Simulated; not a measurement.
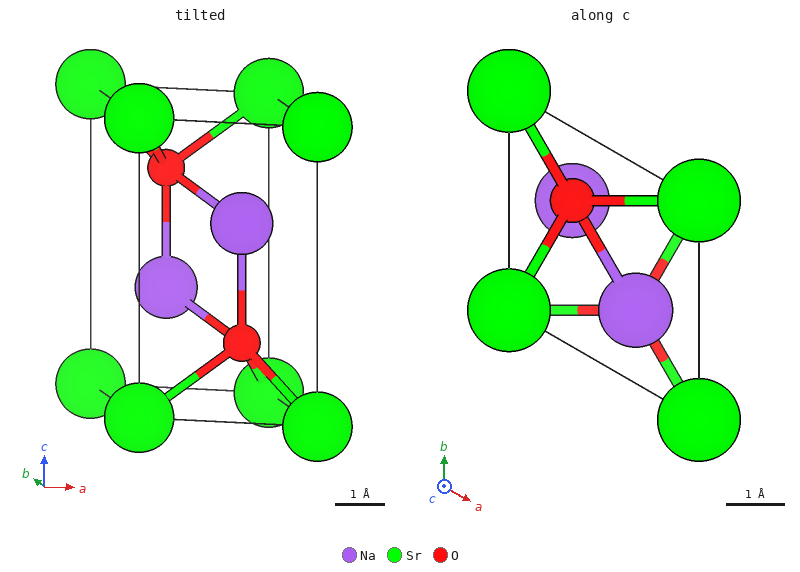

This ball-and-stick model is shown slightly off an axis and along the c axis. One conventional unit cell is framed, with atoms on its boundary repeated.

Na₂SrO₂, CaAl₂Si₂ type, space group P-3m1 (No. 164), a = 3.789 Å, b = 3.789 Å, c = 6.271 Å, α = 90.00°, β = 90.00°, γ = 120.00°. The model was built from a structure type filled with these elements by a generator (whether the compound takes this form wasn't checked). Earlier steps of the study may have refined or changed the cell and positions. It was the input of a calculation with the program.

This one geometry was computed with an electronic-structure code (DFT, plane waves, PAW) at three levels of theory: HSE06, PBE and r2SCAN.

### Which level gives the highest pressure at this volume, and what does that say about its equilibrium volume?

Highest: PBE (0.0 GPa), which points to the largest equilibrium volume. Lowest, with the smallest volume: HSE06 (-2.1 GPa) and r2SCAN (-2.2 GPa). Levels within 0.5 GPa of each other can't be told apart.

### How does the band gap change with the level of theory?

PBE: a gap of 2.63 eV, direct; r2SCAN: a gap of 3.19 eV, direct; HSE06: a gap of 4.05 eV, direct.

### Collect the results in a table.

| level | cutoff (eV) | k-mesh of the run's cell | gap (eV) | pressure (GPa) |
| --- | --- | --- | --- | --- |
| HSE06 | 420 | 6×6×4 | 4.05 | -2.1 |
| PBE | 420 | 6×6×4 | 2.63 | 0.0 |
| r2SCAN | 500 | 6×6×4 | 3.19 | -2.2 |

Gaps are taken on the k-mesh, the band path or extra points of each run.

Wall-clock times with 5 atoms in the input: PBE single point, 32 s; r2SCAN single point, 45 s; HSE06 single point, 9.1 min. They ran on one thread of Arm Neoverse V2. Launch command: `dft run input.yaml --threads 1 --pin off --max-ram 2048MiB --backend cpu --events-out ev --progress --plain --runs-dir out`. This isn't a like-for-like benchmark. The hosts were shared, so the times are rough. The program was a development build.
